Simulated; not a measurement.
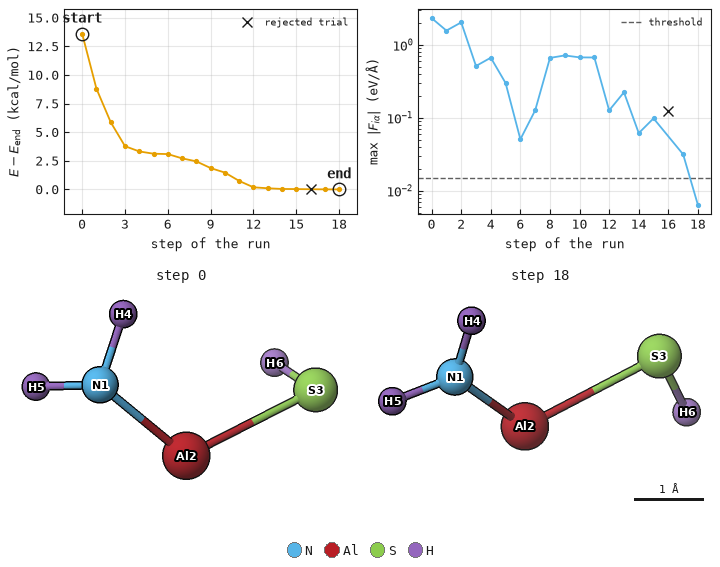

First and last geometry of a relaxation of AlNH₃S (multiplicity 2), with the history of the run. Style: ball-and-stick. Shown at a tilt.

The run was meant to prepare an end point of a later path (inversion) calculation, from a guessed geometry; whether the relaxed structure still is that end point isn't judged here.

These are results of UKS B3LYP-D4/6-31G* in the program, not measurements. (collinear spin; force threshold 0.015 eV/Å; at most 40 steps)

Q: What do the curves and the structures tell?

A: It converged. The largest move after the best rigid fit is that of H6, 1.06 Å. Largest moves by element: H 1.06 Å, Al 0.78 Å, S 0.57 Å, N 0.27 Å. Some distances before and after: N1–Al2 1.872 → 1.785 Å, S3–H6 1.419 → 1.351 Å, N1–H4 1.082 → 1.015 Å, Al2–S3 2.241 → 2.234 Å. Bond angles that change, for instance: Al2–N1–H4 106.9° → 125.0°, Al2–N1–H5 108.7° → 124.5°, H4–N1–H5 105.6° → 110.5°. Among other motions, groups turn about Al2–S3 by about 90°. After 17 accepted moves (18 points after the start) the energy has fallen by 13.6 kcal/mol. Largest force component: 2.3 eV/Å at the start, 0.0064 eV/Å at the end. The line search rejected the trial step at point 16 of the run, counted from 0.

```csv
step,"E − E(0), kcal/mol","largest force component, eV/Å",note
0,0.00,2.3336,
1,-4.81,1.5728,
2,-7.74,2.0369,
3,-9.83,0.5138,
4,-10.29,0.6679,
5,-10.49,0.3003,
6,-10.52,0.0508,
7,-10.90,0.1267,
8,-11.16,0.6635,
9,-11.75,0.7175,
10,-12.14,0.6746,
11,-12.87,0.6723,
12,-13.43,0.1264,
13,-13.51,0.2239,
14,-13.57,0.0617,
15,-13.58,0.0983,
16,-13.58,0.1239,rejected
17,-13.61,0.0315,
18,-13.61,0.0064,
```

Cost: the B3LYP-D4/6-31G* relaxation behind this (6 atoms in its input) took 79 s (wall time) on one thread of Intel Xeon at 2.7 GHz, with a peak memory of 0.16 GiB. Command: `dft run input.yaml --threads 1 --pin off --max-ram 2048MiB --backend cpu --events-out ev --progress --plain --runs-dir out`. The host was shared, and the program was a development build.
